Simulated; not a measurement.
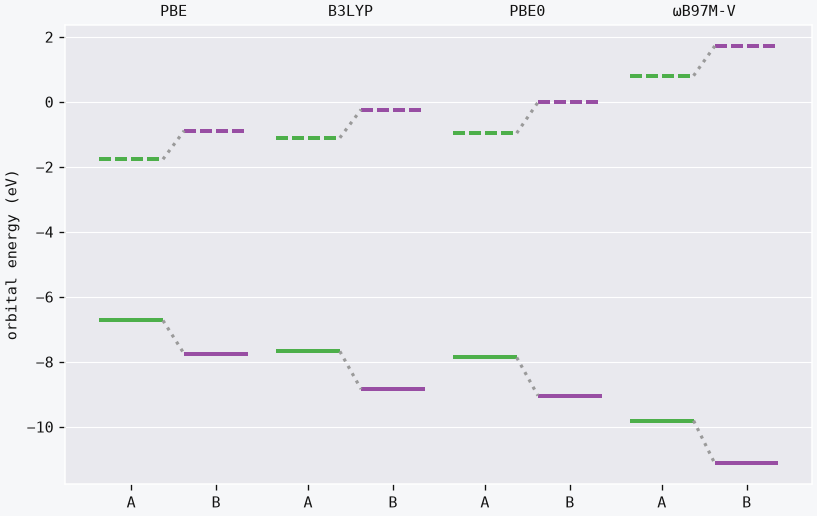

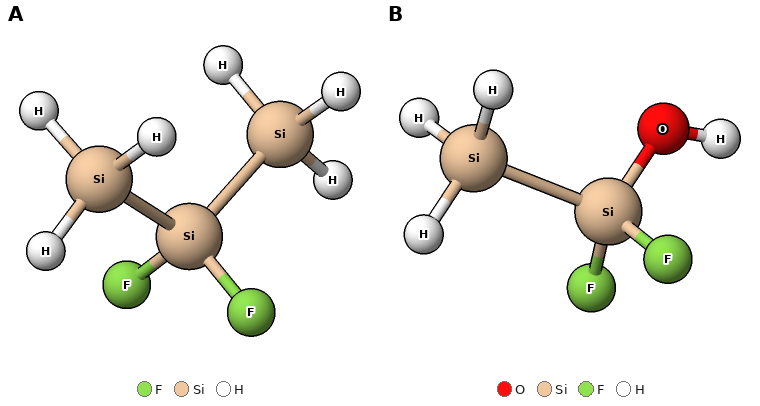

One change: A, Si₃H₆F₂ (SMILES F[Si](F)([SiH3])[SiH3]), becomes B, Si₂H₄OF₂ (SMILES O[Si](F)(F)[SiH3]). SiH₃ on Si is replaced by OH. HOMO (solid) and LUMO (dashed) computed in def2-TZVPP at PBE0-D4/def2-TZVP geometries, both minima by their frequencies, gas phase. Empty levels above zero depend strongly on the basis.

Q: What does the change do to HOMO and LUMO?

A: PBE: the HOMO falls by 1.03 eV, the LUMO rises by 0.88 eV, and the separation goes from 4.96 to 6.87 eV. B3LYP: the HOMO falls by 1.16 eV, the LUMO rises by 0.87 eV, and the separation goes from 6.57 to 8.60 eV. PBE0: the HOMO falls by 1.17 eV, the LUMO rises by 0.95 eV, and the separation goes from 6.90 to 9.03 eV. ωB97M-V: the HOMO falls by 1.32 eV, the LUMO rises by 0.92 eV, and the separation goes from 10.62 to 12.85 eV.

Q: Do the functionals agree on the effect?

A: They agree on the direction for both levels; the HOMO shift lies between −1.32 and −1.03 eV and the LUMO shift between 0.87 and 0.95 eV, while the separations themselves differ by up to 6.0 eV between functionals.
